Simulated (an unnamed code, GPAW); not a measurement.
# Al2O2 under MoGe2N4, AA: simulated STM images, part 2 of 3

Wanted: filled- and empty-state images of Al2O2 under MoGe2N4, AA, with its work function.

GPAW 26.7.0 and the unnamed code; unnamed-code plane waves; layer without images along its normal, relaxation of atoms and in-plane cell, with D3(BJ) dispersion (the session's first sound run).

So far. Step 2 (Relaxation): The relaxation lowered the energy of the cell by 0.877 eV.

## 3. Plane waves, PBE

With the geometry fixed, the planar mean of the potential gives the vacuum level on each side.

This step: GPAW, PAW setups; slab in vacuum (GPAW 26.7.0).

The cell differs from the one that the last finished run ended in (c 52.260 → 32.006 Å).

Input file run.py:

```python
import json
import numpy as np
from ase import Atoms
from ase.dft.stm import STM
from gpaw import GPAW, PW

slab = Atoms(
    ['O', 'Al', 'Al', 'O', 'N', 'Ge', 'N', 'Mo', 'N', 'Ge', 'N'],
    positions=[
        [-0.00000, 1.72412, 9.00000],
        [-0.00000, 0.00000, 9.65155],
        [-0.00000, 0.00000, 12.25796],
        [-0.00000, 1.72412, 12.89850],
        [-0.00000, 0.00000, 15.54732],
        [-0.00000, 1.72412, 16.18258],
        [-0.00000, 1.72412, 18.05544],
        [-0.00000, 0.00000, 19.27179],
        [-0.00000, 1.72412, 20.48839],
        [-0.00000, 1.72412, 22.36260],
        [-0.00000, 0.00000, 23.00593]],
    cell=[[2.98627, -0.0, 0.0], [-1.49314, 2.58619, -0.0], [0.0, 0.0, 32.0059]],
    pbc=[True, True, False])

slab.calc = GPAW(mode=PW(500), xc='PBE', kpts={'size': (12, 12, 1), 'gamma': True},
                 occupations={'name': 'fermi-dirac', 'width': 0.05}, nbands='200%',
                 convergence={'density': 1e-05}, maxiter=200,
                 poissonsolver={'dipolelayer': 'xy'},
                 symmetry={'tolerance': 1e-3}, txt='slab.txt')
result = {}
energy = slab.get_potential_energy()
fermi = slab.calc.get_fermi_level()
v = slab.calc.get_electrostatic_potential().mean((0, 1)) - fermi
n = slab.calc.get_pseudo_density().mean((0, 1))
L = slab.cell[2, 2]
z = np.arange(len(v)) * L / len(v)
low, high = slab.positions[:, 2].min(), slab.positions[:, 2].max()
below, above = np.interp([low - 6.8, high + 6.8], z, v)
slopes = [np.interp(x, z, np.gradient(v, z)) for x in (low - 6.8, high + 6.8)]
eps = np.array([[slab.calc.get_eigenvalues(k, s) for k in range(len(slab.calc.get_ibz_k_points()))]
                for s in range(slab.calc.get_number_of_spins())]) - fermi
top, bottom = eps[eps < 0].max(), eps[eps > 0].min()
dipole = slab.get_dipole_moment()[2]
print(f'energy {energy:.4f} eV, Fermi level {fermi:.4f} eV, dipole {dipole:.5f} e A')
print(f'potential 6.8 A off the faces, from the Fermi level: lower {below:.4f} eV, upper {above:.4f} eV')
print(f'slope of the potential there: lower {slopes[0]:.5f}, upper {slopes[1]:.5f} eV/A')
print(f'nearest levels on the mesh: {top:.4f} and {bottom:.4f} eV')
print('magnetic moment', round(slab.get_magnetic_moment(), 3))
result.update(energy=energy, fermi=fermi, dipole=dipole, below=below, above=above, slopes=slopes, edges=[top, bottom],
              z=z.tolist(), v=v.tolist(), n=n.tolist(), positions=slab.positions.tolist(),
              forces=slab.get_forces(apply_constraint=False).tolist(), moments=slab.get_magnetic_moments().tolist())

# Images need the states of the whole zone, up to time reversal
slab.calc = slab.calc.fixed_density(symmetry={'point_group': False}, txt='states.txt',
                                    convergence={'bands': 'CBM+0.8'})
stm = STM(slab)
result['stm'] = []
for bias in [-0.5, 0.5]:
    height = high + 3.5
    current = stm.get_averaged_current(bias, height)
    x, y, h = stm.scan(bias, current)
    i, f = divmod(height / L * stm.ldos.shape[2], 1)
    I = abs((1 - f) * stm.ldos[:, :, int(i)] + f * stm.ldos[:, :, int(i) + 1])
    print(f'bias {bias} V: mean current at 3.5 A {current:.4e}, corrugation {np.ptp(h):.4f} A')
    result['stm'].append(dict(bias=bias, current=current, h=(h - high).tolist(), I=I.tolist()))
json.dump(result, open('result.json', 'w'))
```

Started as:

```
OMP_NUM_THREADS=1 OPENBLAS_NUM_THREADS=1 python run.py
```

The log of the run:

```text
energy -78.8708 eV, Fermi level 2.2884 eV, dipole 0.00526 e A
potential 6.8 A off the faces, from the Fermi level: lower 4.7031 eV, upper 4.6315 eV
slope of the potential there: lower -0.00125, upper 0.00166 eV/A
nearest levels on the mesh: -0.2209 and 0.2207 eV
magnetic moment 0.0
bias -0.5 V: mean current at 3.5 A 3.0107e-11, corrugation 3.7251 A
bias 0.5 V: mean current at 3.5 A 2.4824e-10, corrugation 6.1065 A
```

Numbers from this step:

| Property | Result |
| --- | --- |
| dipole along the normal | 0.005262 e·Å |
| levels nearest the Fermi level on the mesh | -0.2209, 0.2207 eV from the Fermi level |
| upper work function | 4.631 eV |
| lower work function | 4.703 eV |
| upper ionisation energy | 4.852 eV |

The electrostatic potential energy of an electron (without an applied field's), less the Fermi level, planar mean oscillates, so the rows of the table below give means over windows of 2.5 Å about each position, cut where the curve ends. Its maxima inside the range that stand out by 2 % of the span (Å: eV): 11.0: 1.81, 14.2: 3.83, 17.3: -0.582, 18.5: -9.02, 20.1: -8.96, 21.1: -0.567. Its minima: 9.1: -17.2, 12.8: -17.5, 16.1: -24.6, 18.1: -13.3, 19.2: -27.3, 20.5: -13.2, 22.4: -24.5.

The electrostatic potential energy of an electron (without an applied field's), less the Fermi level, planar mean by z; means over each step:

```tsv
z (Å)	electrostatic potential energy of an electron (without an applied field's), less the Fermi level, planar mean (eV)
0.0	4.70
2.5	4.70
5.0	4.70
7.5	3.18
10.0	-8.14
12.5	-8.69
15.0	-7.19
17.5	-8.69
20.0	-13.7
22.5	-12.7
25.0	4.27
27.5	4.63
30.0	4.63
```

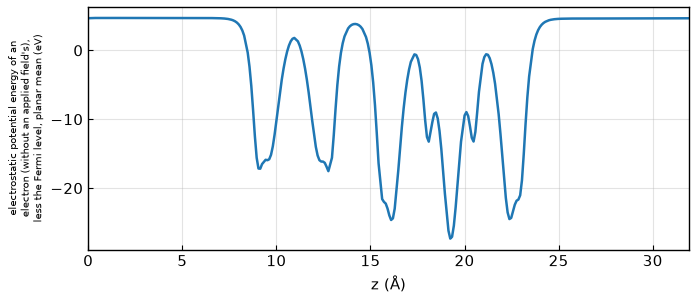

Electrostatic potential energy of an electron (without an applied field's), less the Fermi level, planar mean against z.

The pseudo valence density, planar mean oscillates, so the rows of the table below give means over windows of 2.5 Å about each position, cut where the curve ends. Its maxima inside the range that stand out by 2 % of the span (Å: e/Å³): 9.0: 0.996, 13.0: 0.992, 15.6: 0.886, 16.6: 0.324, 18.3: 0.751, 19.2: 1.81, 20.4: 0.753, 21.9: 0.325, 22.9: 0.889. Its minima: 11.0: 0.15, 14.1: 0.0478, 16.2: 0.183, 17.1: 0.224, 18.5: 0.692, 20.0: 0.678, 21.5: 0.224, 22.3: 0.161.

Pseudo valence density, planar mean against z; means over each step:

```tsv
z (Å)	pseudo valence density, planar mean (e/Å³)
5.0	2.4e-5
7.5	0.104
10.0	0.380
12.5	0.436
15.0	0.364
17.5	0.462
20.0	0.902
22.5	0.436
25.0	0.0234
27.5	8.0e-6
```

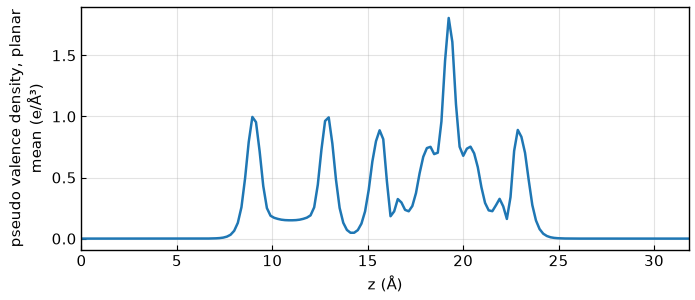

Pseudo valence density, planar mean, plotted against z.

Force by atom:

```tsv
atom	x (eV/Å)	y (eV/Å)	z (eV/Å)	size
O1	0.000	0.000	-0.239	0.239
Al2	0.000	0.000	0.063	0.063
Al3	0.000	0.000	-0.178	0.178
O4	0.000	0.000	0.174	0.174
N5	0.000	0.000	-0.361	0.361
Ge6	0.000	0.000	0.113	0.113
N7	0.000	0.000	0.194	0.194
Mo8	0.000	0.000	0.015	0.015
N9	0.000	0.000	-0.151	0.151
Ge10	0.000	0.000	-0.022	0.022
N11	0.000	0.000	0.464	0.464
```

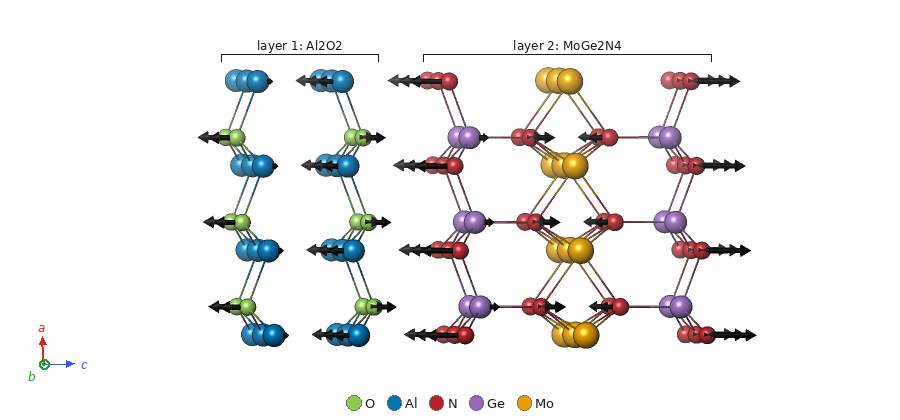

Force as arrows, the longest 0.464 eV/Å. Bonds to atoms that aren't drawn are left out. 3×2×1 cells are drawn. Some periodic images of atoms are drawn too.

The layer is gapped, so the Fermi level lies somewhere inside the gap, set by smearing and numerics, and these work functions are no property of the material; the band edges below the vacuum level are. The potential is flat to 0.002 eV/Å where it is read, so the vacuum is wide enough. The geometry is the other program's minimum (found with a dispersion term); here the largest force on a free atom is 0.46 eV/Å. At -0.5 and 0.5 V the search found no usable constant-current contour near the set height, so the printed corrugation is no image; it is left out.

[end of part 2 of 3]

[Logs are printed without paths, hosts, clocks, repeated set-up lines and the standing remarks that a program may print on its own settings, such as how far it seeks lower states.]

[Hosts, paths, dates, database ids (printed as entryN), source tags and the programs' standing remarks are cut or masked in the printed files.]
